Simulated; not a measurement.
# SiH4 (charge +1): geometry relaxation

The run: geometry relaxation of SiH4, charge +1, multiplicity 2. Method and program: PBE0/def2-SVP, UKS.

The geometry comes from this level: PBE0-D4/def2-TZVP. Figures and captions count atoms from 1; the log counts them from 0 in places.

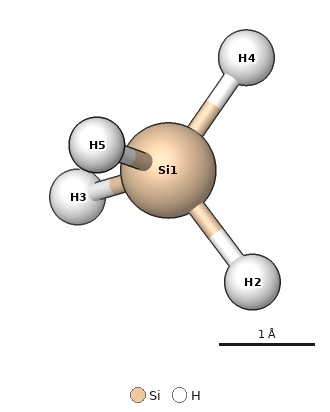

*The input geometry (ball-and-stick view, seen at a tilt; atoms are numbered from 1 in the order of the input).*

Input:
```yaml
crystal:
  periodic: [false, false, false]
  atoms:
    - {symbol: Si, position_ang: [-0.000000, 0.000000, -0.000100]}
    - {symbol: H, position_ang: [0.967600, -0.688400, 0.890900]}
    - {symbol: H, position_ang: [-1.331000, 0.044900, 0.656000]}
    - {symbol: H, position_ang: [-0.105100, -0.740300, -1.282600]}
    - {symbol: H, position_ang: [0.468500, 1.383800, -0.264200]}
basis:
  gaussian: {orbitals: def2-SVP}
total_charge: 1
magnetization: {spin_polarized: true, initial_magnetization: 1}
hamiltonian: {xc: pbe0}
relax: {}
```

Launched with:
```bash
dft run in.yaml --threads 1 --pin off --max-ram 3480MiB --events-out events.jsonl --progress --plain --runs-dir runs
```

Log:
```
The last accepted step is kept in runs//last_step.txt (removed where the run ends without a failure and the disk answers)
Functional definition: PBE0
  name "PBE0"
  parameter a = 0.25
  parameter kappa = 0.804
  parameter beta = 0.06672455060314922
  exchange = (1 - a)*pbe_x(kappa = kappa, mu = beta*pi^2/3) + a*exact_x
  correlation = pbe_c(beta = beta)
395 factors; integrals over basis functions are off by at most 1.3e-4 eV
mean field evaluation 1: about -7923.0477 eV, gradient 8.1e0 eV
mean field evaluation 2: about -7923.5579 eV, gradient 3.9e0 eV
mean field evaluation 4: about -7923.6923 eV, gradient 5.8e-1 eV
mean field evaluation 8: about -7923.6670 eV, gradient 1.1e0 eV
mean field evaluation 16: about -7923.8108 eV, gradient 2.6e-5 eV
mean field -7923.81082634 eV, -291.1946769161 hartree, gradient 2.6e-5 eV, S^2 0.760590; 2 other end points of the search recorded, 0 dependent functions left out
the calculation of the forces begins
reference -7923.81084671 eV, -291.1946776647 hartree; 9, 8 occupied and 29, 30 virtual orbitals, 395 factors
relax step   1: F+E_penalty+E_count = -7923.81082634 eV  Δ(F+E_penalty+E_count) = +0.000e0 eV  max|allowed force component| = 1.243e0 eV/Å  Δτ_max = 0.0000 Å  (68 SCF iters, accepted)
these checks for a lower state are left out or cut short: starts, cluster_reference, orbital_swaps, neighbouring_geometries, increment
395 factors; integrals over basis functions are off by at most 1.6e-4 eV
mean field -7924.39089139 eV, -291.2159939136 hartree, gradient 3.9e-5 eV, S^2 0.759302; 0 other end points of the search recorded, 0 dependent functions left out
[... from here on the field's lines of each further geometry are left out, up to the last ...]
relax step   2: F+E_penalty+E_count = -7924.39089139 eV  Δ(F+E_penalty+E_count) = -5.801e-1 eV  max|allowed force component| = 3.620e-1 eV/Å  Δτ_max = 0.1958 Å  (24 SCF iters, accepted)
relax step   3: F+E_penalty+E_count = -7924.50838578 eV  Δ(F+E_penalty+E_count) = -1.175e-1 eV  max|allowed force component| = 1.598e-1 eV/Å  Δτ_max = 0.1547 Å  (24 SCF iters, accepted)
relax step   4: F+E_penalty+E_count = -7924.51265686 eV  Δ(F+E_penalty+E_count) = -4.271e-3 eV  max|allowed force component| = 3.726e-2 eV/Å  Δτ_max = 0.0163 Å  (24 SCF iters, accepted)
relax step   5: F+E_penalty+E_count = -7924.51286006 eV  Δ(F+E_penalty+E_count) = -2.032e-4 eV  max|allowed force component| = 1.488e-2 eV/Å  Δτ_max = 0.0030 Å  (20 SCF iters, accepted)
relax step   6: F+E_penalty+E_count = -7924.51288229 eV  Δ(F+E_penalty+E_count) = -2.224e-5 eV  max|allowed force component| = 2.274e-2 eV/Å  Δτ_max = 0.0010 Å  (19 SCF iters, accepted)
relax step   7: F+E_penalty+E_count = -7924.51293176 eV  Δ(F+E_penalty+E_count) = -4.947e-5 eV  max|allowed force component| = 3.427e-2 eV/Å  Δτ_max = 0.0014 Å  (18 SCF iters, accepted)
relax step   8: F+E_penalty+E_count = -7924.51304423 eV  Δ(F+E_penalty+E_count) = -1.125e-4 eV  max|allowed force component| = 5.173e-2 eV/Å  Δτ_max = 0.0022 Å  (23 SCF iters, accepted)
relax step   9: F+E_penalty+E_count = -7924.51379446 eV  Δ(F+E_penalty+E_count) = -7.502e-4 eV  max|allowed force component| = 7.889e-2 eV/Å  Δτ_max = 0.0076 Å  (24 SCF iters, accepted)
relax step  10: F+E_penalty+E_count = -7924.51684563 eV  Δ(F+E_penalty+E_count) = -3.051e-3 eV  max|allowed force component| = 8.192e-2 eV/Å  Δτ_max = 0.0168 Å  (24 SCF iters, accepted)
relax step  11: F+E_penalty+E_count = -7924.52944248 eV  Δ(F+E_penalty+E_count) = -1.260e-2 eV  max|allowed force component| = 1.489e-1 eV/Å  Δτ_max = 0.0364 Å  (28 SCF iters, accepted)
relax step  12: F+E_penalty+E_count = -7924.57743607 eV  Δ(F+E_penalty+E_count) = -4.799e-2 eV  max|allowed force component| = 3.439e-1 eV/Å  Δτ_max = 0.0743 Å  (29 SCF iters, accepted)
relax step  13: F+E_penalty+E_count = -7924.68014481 eV  Δ(F+E_penalty+E_count) = -1.027e-1 eV  max|allowed force component| = 5.896e-1 eV/Å  Δτ_max = 0.1351 Å  (28 SCF iters, accepted)
relax step  14: F+E_penalty+E_count = -7924.86614491 eV  Δ(F+E_penalty+E_count) = -1.860e-1 eV  max|allowed force component| = 3.344e-1 eV/Å  Δτ_max = 0.1984 Å  (27 SCF iters, accepted)
relax step  15: F+E_penalty+E_count = -7924.98485598 eV  Δ(F+E_penalty+E_count) = -1.187e-1 eV  max|allowed force component| = 4.760e-1 eV/Å  Δτ_max = 0.1951 Å  (26 SCF iters, accepted)
relax step  16: F+E_penalty+E_count = -7925.06731181 eV  Δ(F+E_penalty+E_count) = -8.246e-2 eV  max|allowed force component| = 4.231e-1 eV/Å  Δτ_max = 0.1950 Å  (25 SCF iters, accepted)
relax step  17: F+E_penalty+E_count = -7925.08671739 eV  Δ(F+E_penalty+E_count) = -1.941e-2 eV  max|allowed force component| = 2.098e-1 eV/Å  Δτ_max = 0.0503 Å  (22 SCF iters, accepted)
relax step  18: F+E_penalty+E_count = -7925.16458307 eV  Δ(F+E_penalty+E_count) = -7.787e-2 eV  max|allowed force component| = 7.411e-1 eV/Å  Δτ_max = 0.1951 Å  (25 SCF iters, accepted)
relax step  19: F+E_penalty+E_count = -7925.20495453 eV  Δ(F+E_penalty+E_count) = -4.037e-2 eV  max|allowed force component| = 1.420e0 eV/Å  Δτ_max = 0.1920 Å  (25 SCF iters, accepted)
relax step  20: F+E_penalty+E_count = -7925.24021133 eV  Δ(F+E_penalty+E_count) = -3.526e-2 eV  max|allowed force component| = 1.122e0 eV/Å  Δτ_max = 0.1681 Å  (25 SCF iters, accepted)
relax step  21: F+E_penalty+E_count = -7925.32115858 eV  Δ(F+E_penalty+E_count) = -8.095e-2 eV  max|allowed force component| = 6.301e-1 eV/Å  Δτ_max = 0.1445 Å  (25 SCF iters, accepted)
relax step  22: F+E_penalty+E_count = -7925.35716539 eV  Δ(F+E_penalty+E_count) = -3.601e-2 eV  max|allowed force component| = 1.027e-1 eV/Å  Δτ_max = 0.0701 Å  (24 SCF iters, accepted)
relax step  23: F+E_penalty+E_count = -7925.36043011 eV  Δ(F+E_penalty+E_count) = -3.265e-3 eV  max|allowed force component| = 2.926e-2 eV/Å  Δτ_max = 0.0228 Å  (22 SCF iters, accepted)
the calculation of the forces begins
reference -7925.36060899 eV, -291.2516303778 hartree; 9, 8 occupied and 29, 30 virtual orbitals, 396 factors
relax step  24: F+E_penalty+E_count = -7925.36058859 eV  Δ(F+E_penalty+E_count) = -1.585e-4 eV  max|allowed force component| = 2.854e-3 eV/Å  Δτ_max = 0.0056 Å  (21 SCF iters, accepted)
396 factors; integrals over basis functions are off by at most 1.1e-3 eV
mean field evaluation 160: about -7925.3606 eV, gradient 5.0e-3 eV
```

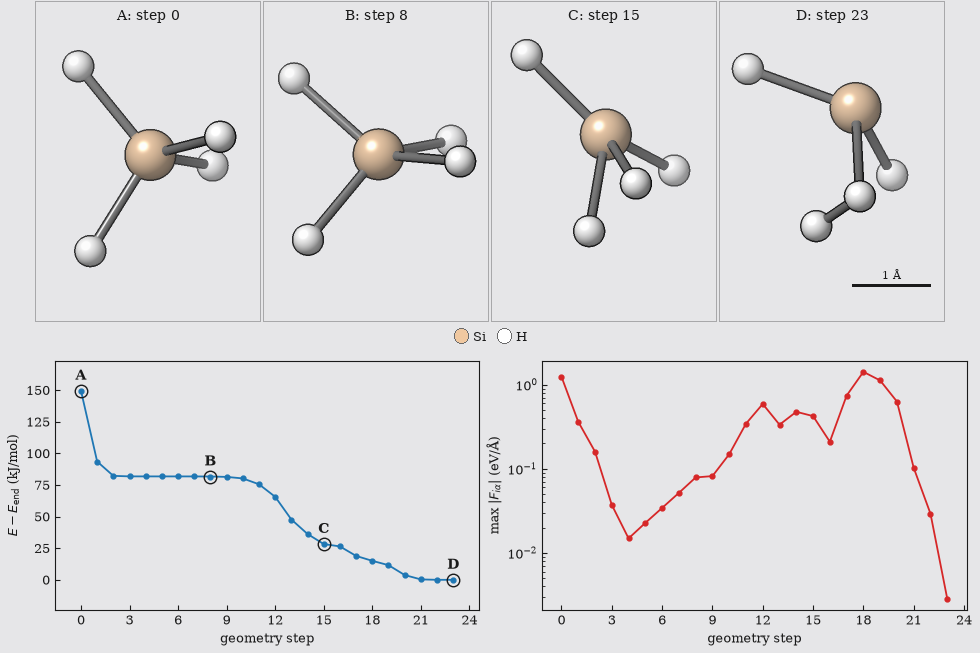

*Frames of the relaxation (ball-and-stick view, seen at a tilt) above the curves, on which the letters mark them (the first geometry is step 0 here and step 1 in the log).*

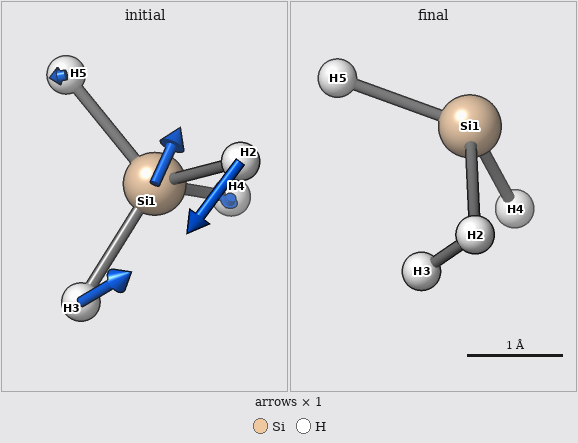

*Before (left) and after (right) the relaxation, at one scale (ball-and-stick view, seen at a tilt). The blue arrows give the displacements, at true length.*

Over 23 geometry steps the energy falls by 149.5 kJ/mol. Largest force component: 1.2 eV/Å at the start, 0.0029 eV/Å at the end. H2 moves most after the best rigid fit: 0.96 Å. Largest moves by element: H 0.96 Å, Si 0.72 Å. Among the contacts that change: H2–H3 2.424 → 0.810 Å, Si1–H3 1.485 → 1.886 Å, Si1–H2 1.485 → 1.819 Å. Among the angles that change: H4–Si1–H5 109.5° → 122.2°, H2–Si1–H4 109.5° → 101.8°. (Atoms are counted from 1 in the order of the input.)

```
mean field -7925.36058859 eV, -291.2516296282 hartree, gradient 1.5e-5 eV, S^2 0.751799; 1 other end points of the search recorded, 0 dependent functions left out
the calculation of the forces begins
reference -7925.36060899 eV, -291.2516303778 hartree; 9, 8 occupied and 29, 30 virtual orbitals, 396 factors
Total energy: -7925.36060899 eV, -291.2516303778 hartree
Atom 0 at     0.552524     0.112637    -0.445963 Å, force     0.002054     0.000043    -0.000648 eV/Å
Atom 1 at     0.081795    -0.547644     1.181781 Å, force    -0.000452    -0.000150     0.001561 eV/Å
Atom 2 at    -0.654629    -0.315330     0.938295 Å, force    -0.000141    -0.000776    -0.000348 eV/Å
Atom 3 at    -0.176409    -0.797891    -1.365843 Å, force    -0.001350    -0.001972    -0.001099 eV/Å
Atom 4 at     0.196719     1.548229    -0.308270 Å, force    -0.000111     0.002854     0.000535 eV/Å
Dipole moment:    -0.132666    -0.092311     0.252003 e Å
```

Trajectory as extended XYZ (Å, eV, eV/Å), 24 frames, from step=1 to step=24:
```
5
Properties=species:S:1:pos:R:3:forces:R:3 step=1 energy=-7923.81083
Si    0.0000    0.0000   -0.0001    0.0028   0.0014  -0.0059
H     0.9676   -0.6884    0.8909    0.0746  -1.2431   0.5520
H    -1.3310    0.0449    0.6560   -0.4777   0.5315   1.1606
H    -0.1051   -0.7403   -1.2826    0.8783  -0.3363  -0.9819
H     0.4685    1.3838   -0.2642   -0.4780   1.0466  -0.7248
5
Properties=species:S:1:pos:R:3:forces:R:3 step=2 energy=-7924.39089
Si    0.0001    0.0000   -0.0003    0.0020   0.0007  -0.0043
H     0.8821   -0.8637    0.9080   -0.2514  -0.2711  -0.0479
H    -1.2875    0.1457    0.8181    0.2035   0.1879   0.2500
H     0.0801   -0.7305   -1.3450    0.3620   0.0861  -0.0009
H     0.3252    1.4485   -0.3808   -0.3160  -0.0036  -0.1970
5
Properties=species:S:1:pos:R:3:forces:R:3 step=3 energy=-7924.50839
Si    0.0003    0.0000   -0.0007    0.0023   0.0004  -0.0055
H     0.7820   -0.9804    0.8924   -0.1049   0.0873  -0.1000
H    -1.2088    0.2244    0.9255    0.1470  -0.0108  -0.0816
H     0.2308   -0.6986   -1.3525    0.0009   0.0829   0.1495
H     0.1958    1.4546   -0.4647   -0.0454  -0.1598   0.0377
5
Properties=species:S:1:pos:R:3:forces:R:3 step=4 energy=-7924.51266
Si    0.0004    0.0001   -0.0011    0.0038   0.0006  -0.0094
H     0.7679   -0.9843    0.8855   -0.0206   0.0243  -0.0204
H    -1.1939    0.2298    0.9292    0.0293  -0.0056  -0.0208
H     0.2426   -0.6917   -1.3448   -0.0065   0.0179   0.0368
H     0.1830    1.4461   -0.4688   -0.0060  -0.0373   0.0137
5
Properties=species:S:1:pos:R:3:forces:R:3 step=5 energy=-7924.51286
Si    0.0007    0.0001   -0.0017    0.0061   0.0009  -0.0149
H     0.7657   -0.9829    0.8844   -0.0010   0.0002   0.0033
H    -1.1911    0.2296    0.9281   -0.0021  -0.0004   0.0033
H     0.2427   -0.6909   -1.3428   -0.0020   0.0003   0.0045
H     0.1820    1.4441   -0.4679   -0.0010  -0.0011   0.0038
5
Properties=species:S:1:pos:R:3:forces:R:3 step=6 energy=-7924.51288
Si    0.0011    0.0002   -0.0026    0.0093   0.0014  -0.0227
H     0.7651   -0.9824    0.8848   -0.0007  -0.0018   0.0065
H    -1.1904    0.2292    0.9279   -0.0048   0.0001   0.0070
H     0.2424   -0.6915   -1.3430   -0.0021  -0.0005   0.0046
H     0.1818    1.4445   -0.4671   -0.0017   0.0008   0.0047
5
Properties=species:S:1:pos:R:3:forces:R:3 step=7 energy=-7924.51293
Si    0.0016    0.0002   -0.0039    0.0140   0.0022  -0.0343
H     0.7641   -0.9818    0.8855   -0.0011  -0.0027   0.0098
H    -1.1893    0.2288    0.9280   -0.0072   0.0001   0.0106
H     0.2422   -0.6924   -1.3435   -0.0031  -0.0008   0.0069
H     0.1814    1.4452   -0.4661   -0.0026   0.0011   0.0070
5
Properties=species:S:1:pos:R:3:forces:R:3 step=8 energy=-7924.51304
Si    0.0024    0.0004   -0.0059    0.0213   0.0033  -0.0517
H     0.7625   -0.9810    0.8866   -0.0017  -0.0040   0.0148
H    -1.1876    0.2282    0.9280   -0.0109   0.0001   0.0160
H     0.2419   -0.6938   -1.3441   -0.0048  -0.0011   0.0103
H     0.1808    1.4463   -0.4646   -0.0039   0.0016   0.0106
5
Properties=species:S:1:pos:R:3:forces:R:3 step=9 energy=-7924.51379
Si    0.0053    0.0008   -0.0129    0.0345   0.0061  -0.0789
H     0.7585   -0.9788    0.8901   -0.0141   0.0026   0.0258
H    -1.1836    0.2265    0.9286   -0.0026  -0.0050   0.0210
H     0.2407   -0.6978   -1.3457   -0.0089  -0.0110   0.0078
H     0.1791    1.4493   -0.4601   -0.0089   0.0073   0.0242
5
Properties=species:S:1:pos:R:3:forces:R:3 step=10 energy=-7924.51685
Si    0.0117    0.0019   -0.0284    0.0503   0.0133  -0.0819
H     0.7511   -0.9749    0.8974   -0.0569   0.0374   0.0386
H    -1.1773    0.2232    0.9307    0.0422  -0.0255   0.0116
H     0.2383   -0.7050   -1.3482   -0.0174  -0.0475  -0.0243
H     0.1762    1.4548   -0.4516   -0.0181   0.0223   0.0561
5
Properties=species:S:1:pos:R:3:forces:R:3 step=11 energy=-7924.52944
Si    0.0261    0.0044   -0.0617    0.1040   0.0477  -0.0486
H     0.7339   -0.9649    0.9141   -0.1489   0.1301   0.0506
H    -1.1628    0.2144    0.9353    0.1114  -0.0788  -0.0009
H     0.2321   -0.7201   -1.3545   -0.0425  -0.1289  -0.1165
H     0.1707    1.4662   -0.4331   -0.0240   0.0298   0.1154
5
Properties=species:S:1:pos:R:3:forces:R:3 step=12 energy=-7924.57744
Si    0.0573    0.0110   -0.1288    0.2028   0.1846   0.2151
H     0.6912   -0.9331    0.9522   -0.2941   0.3439  -0.0236
H    -1.1268    0.1859    0.9430    0.1637  -0.2090  -0.0185
H     0.2136   -0.7532   -1.3733   -0.0977  -0.2627  -0.3239
H     0.1646    1.4894   -0.3931    0.0253  -0.0569   0.1510
5
Properties=species:S:1:pos:R:3:forces:R:3 step=13 energy=-7924.68015
Si    0.0837    0.0254   -0.1705    0.1945   0.4002  -0.5896
H     0.5958   -0.8501    0.9997   -0.1174   0.1305   0.1986
H    -1.0455    0.0969    0.9532   -0.0654  -0.2799   0.1814
H     0.1789   -0.7765   -1.4119   -0.1216  -0.1352   0.0526
H     0.1871    1.5043   -0.3706    0.1099  -0.1156   0.1570
5
Properties=species:S:1:pos:R:3:forces:R:3 step=14 energy=-7924.86614
Si    0.1088    0.0742   -0.2540   -0.1984   0.0562  -0.2344
H     0.4661   -0.7096    1.0527   -0.1013   0.1955   0.1096
H    -0.9513   -0.0753    0.9751    0.2221  -0.3344  -0.1993
H     0.1124   -0.8303   -1.4398   -0.1099   0.1087   0.2959
H     0.2640    1.5409   -0.3340    0.1875  -0.0260   0.0282
5
Properties=species:S:1:pos:R:3:forces:R:3 step=15 energy=-7924.98486
Si    0.0991    0.1204   -0.3111   -0.2839  -0.3453   0.1938
H     0.3659   -0.5756    1.0886   -0.1966   0.1126  -0.0208
H    -0.8703   -0.2527    0.9702    0.4760  -0.0295  -0.4162
H     0.0447   -0.8547   -1.4305   -0.0513   0.1183   0.2209
H     0.3606    1.5625   -0.3172    0.0558   0.1440   0.0223
5
Properties=species:S:1:pos:R:3:forces:R:3 step=16 energy=-7925.06731
Si    0.1233    0.1486   -0.3606    0.1121  -0.0194  -0.4231
H     0.2131   -0.4872    1.1112    0.1017  -0.2082   0.1897
H    -0.7147   -0.3667    0.9414   -0.1472   0.1112   0.0817
H    -0.0140   -0.8784   -1.4029   -0.0156  -0.0851   0.0460
H     0.3923    1.5836   -0.2891   -0.0510   0.2015   0.1056
5
Properties=species:S:1:pos:R:3:forces:R:3 step=17 energy=-7925.08672
Si    0.1719    0.1450   -0.3731    0.2098   0.0284  -0.1633
H     0.2129   -0.5109    1.1058   -0.1379  -0.0537   0.0409
H    -0.7127   -0.3335    0.9201    0.0259  -0.0091   0.1740
H    -0.0351   -0.8986   -1.3863   -0.0334  -0.0173  -0.0468
H     0.3630    1.5981   -0.2665   -0.0644   0.0518  -0.0048
5
Properties=species:S:1:pos:R:3:forces:R:3 step=18 energy=-7925.16458
Si    0.3627    0.1255   -0.4094    0.4968   0.4036  -0.3380
H     0.1505   -0.5575    1.1092   -0.5281   0.2096  -0.0660
H    -0.6606   -0.2661    0.8750    0.1789  -0.3297   0.5326
H    -0.1197   -0.9320   -1.3549   -0.0290   0.4577   0.1255
H     0.2671    1.6302   -0.2199   -0.1186  -0.7411  -0.2540
5
Properties=species:S:1:pos:R:3:forces:R:3 step=19 energy=-7925.20496
Si    0.5500    0.1116   -0.4490   -0.3508   0.5245  -0.5763
H     0.0570   -0.5609    1.1205    1.1515  -0.6234   0.6559
H    -0.5915   -0.2501    0.8645   -1.4204   0.4432  -0.0890
H    -0.2003   -0.9098   -1.3288    0.4130   0.7793   0.3806
H     0.1847    1.6092   -0.2073    0.2067  -1.1237  -0.3712
5
Properties=species:S:1:pos:R:3:forces:R:3 step=20 energy=-7925.24021
Si    0.5704    0.0703   -0.3728   -0.6840   0.7233  -1.1217
H     0.0988   -0.6032    1.2053   -0.7633   0.3458  -0.2578
H    -0.6346   -0.2561    0.9375    0.5213  -0.4044   0.4512
H    -0.1852   -0.7681   -1.4179    0.5122   0.2183   0.7040
H     0.1505    1.5571   -0.3521    0.4140  -0.8830   0.2243
5
Properties=species:S:1:pos:R:3:forces:R:3 step=21 energy=-7925.32116
Si    0.5616    0.1333   -0.5026    0.3467  -0.3957   0.6078
H     0.0642   -0.5519    1.1600    0.2779  -0.0888   0.0310
H    -0.6531   -0.2836    0.9469   -0.1260   0.0813  -0.1389
H    -0.1633   -0.8169   -1.3395   -0.3018  -0.2269  -0.4136
H     0.1906    1.5190   -0.2647   -0.1968   0.6301  -0.0862
5
Properties=species:S:1:pos:R:3:forces:R:3 step=22 energy=-7925.35717
Si    0.5634    0.1090   -0.4389   -0.0333   0.0223  -0.0495
H     0.0737   -0.5697    1.1890    0.0957  -0.0121   0.0042
H    -0.6478   -0.3020    0.9544   -0.1027   0.0333  -0.0341
H    -0.1738   -0.7769   -1.3731    0.0082  -0.0945   0.0019
H     0.1845    1.5396   -0.3315    0.0321   0.0511   0.0776
5
Properties=species:S:1:pos:R:3:forces:R:3 step=23 energy=-7925.36043
Si    0.5549    0.1125   -0.4468    0.0006  -0.0085   0.0200
H     0.0804   -0.5515    1.1833   -0.0007   0.0054  -0.0088
H    -0.6549   -0.3130    0.9434    0.0097   0.0006  -0.0103
H    -0.1752   -0.7940   -1.3677   -0.0099  -0.0267  -0.0124
H     0.1947    1.5460   -0.3121    0.0003   0.0293   0.0116
5
Properties=species:S:1:pos:R:3:forces:R:3 step=24 energy=-7925.36059
Si    0.5525    0.1126   -0.4460    0.0021   0.0000  -0.0006
H     0.0818   -0.5476    1.1818   -0.0005  -0.0001   0.0016
H    -0.6546   -0.3153    0.9383   -0.0001  -0.0008  -0.0003
H    -0.1764   -0.7979   -1.3658   -0.0014  -0.0020  -0.0011
H     0.1967    1.5482   -0.3083   -0.0001   0.0029   0.0005
```

Summary:

```tsv
quantity	value
outcome	converged
total energy	−291.251630 hartree
basis functions	38
largest force	0.003 eV/Å
⟨S²⟩	0.752
SCF solution under orbital rotations	stable
hardware	1 thread of Arm Neoverse V2, 112 GiB of memory available, shared host
wall time	20 s
peak memory	0.096 GiB
```
